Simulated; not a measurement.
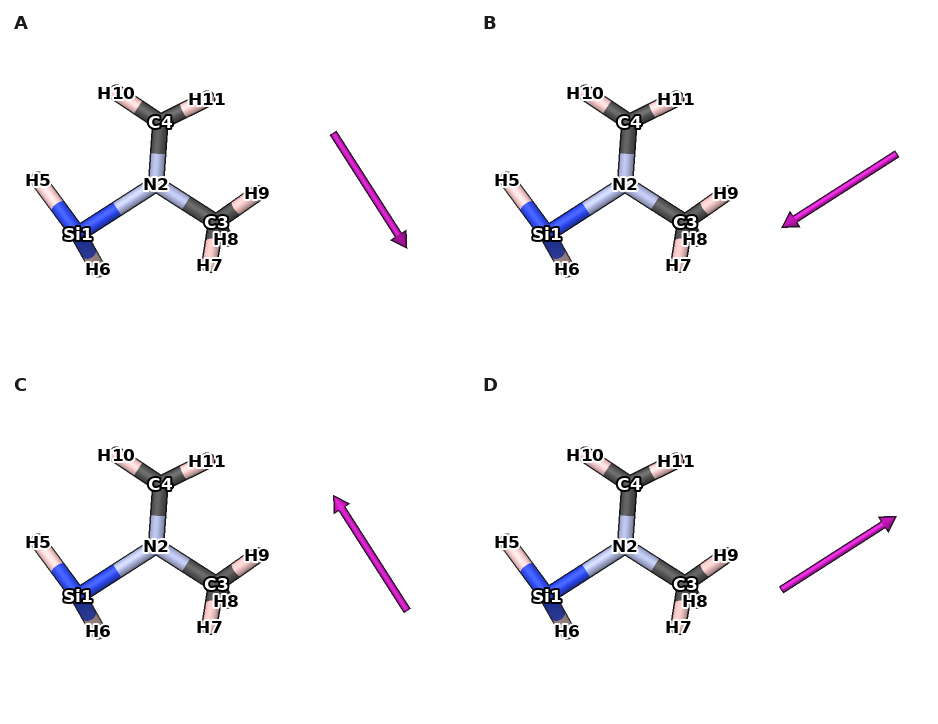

The same molecule four times, each with an arrow. The geometry was computed by an optimisation with PBE0-D4/def2-TZVP. Level of theory: RKS PBE0-D4/def2-TZVP.

**Which arrow points along the dipole moment, from the negative to the positive end?**

D. The dipole moment is 4.82 D; it points from the side of Si1, H5, H6 to the side of H11 (the outermost atoms at the two ends).

Cost: the PBE0-D4/def2-TZVP vibrational analysis behind this (11 atoms in its input) took 80 s (wall time) on 4 threads of Arm Neoverse V2. The host was shared with other jobs. The program was a development build.
